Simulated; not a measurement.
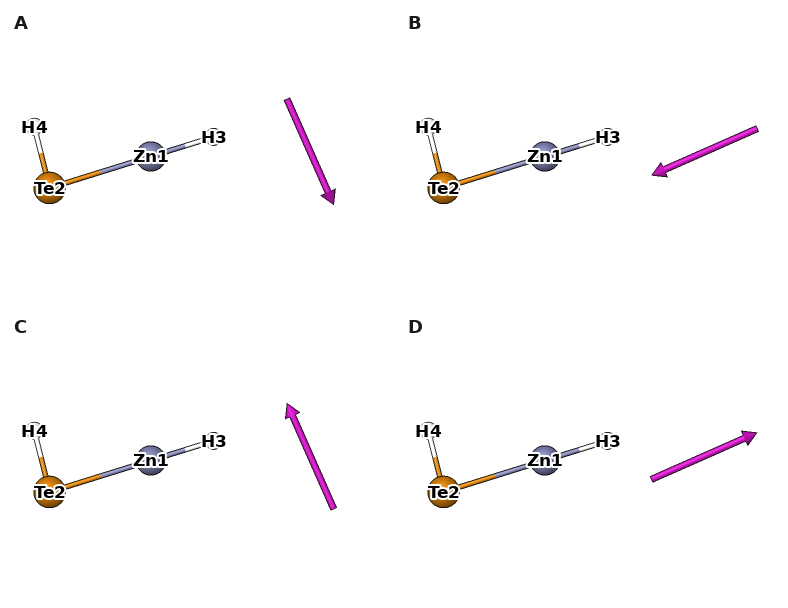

The same molecule four times, each with an arrow. The computed structure is the end point of a PBE0-D4/def2-TZVP optimisation. No frequency run is at hand to confirm it as a minimum. Properties computed with RKS PBE0-D4/def2-TZVP, core potentials on Te.

**Which arrow points along the dipole moment, from the negative to the positive end?**

D. The dipole moment is 0.62 D; it points from the side of Te2 to the side of H3 (the outermost atoms at the two ends).

Time and hardware: the PBE0-D4/def2-TZVP run behind this (4 atoms in its input) took 12 s (wall time) on 2 threads of Intel Xeon 6975P-C. The host was shared, and the program was a development build.
